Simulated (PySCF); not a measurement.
# C4H12Si (TMS): the cost of one run

The runs use PySCF 2.14.0, with density-fitted response routines of our own; the level of theory stands in each step. All values are computed, except where a source is named. Atoms are numbered from 0 throughout.

## 1. Starting geometry

17 atoms, charge 0, multiplicity 1; geometry from: GFN2-xTB.

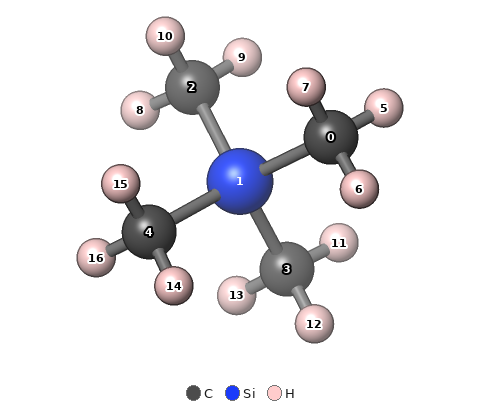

The starting geometry (carbon dark grey, silicon blue, hydrogen pink), atoms numbered.

## 2. Shielding tensors: wB97X-D/6-311G**

The job: settings as JSON, then the geometry in Å.

```
{"job": {"kind": "nmr", "xc": "wB97X-D", "basis": "6-311G**", "pop": false}, "charge": 0, "multiplicity": 1}
C     -0.406572    -1.213421    -1.419378
Si    -0.001168    -0.000673    -0.001754
C      0.008130     1.785545    -0.675355
C     -1.319794    -0.154927     1.370252
C      1.716091    -0.415535     0.721562
H     -1.379676    -1.003559    -1.853159
H     -0.418731    -2.241638    -1.070248
H      0.327027    -1.147965    -2.217335
H      0.242457     2.501867     0.106393
H     -0.958122     2.057909    -1.089187
H      0.746490     1.907664    -1.462097
H     -2.312057     0.075313     0.994143
H     -1.350945    -1.160472     1.779082
H     -1.116988     0.525824     2.191677
H      1.746276    -1.426357     1.117085
H      2.493128    -0.336762    -0.032799
H      1.977455     0.259220     1.531210
```

With the program's defaults for keys left out, this is: GIAO wB97X-D/6-311G** NMR shielding, non-relativistic, gas phase.

The run is started by

```bash
$ OMP_NUM_THREADS=1 python probes_run.py task.json out
```

This one command runs all jobs of the session in turn.

Q: Estimate the wall time and peak memory of this first job on 1 thread of Intel Xeon at 2.30GHz, shared host.

About 22 s, with a peak of 0.95 GiB.
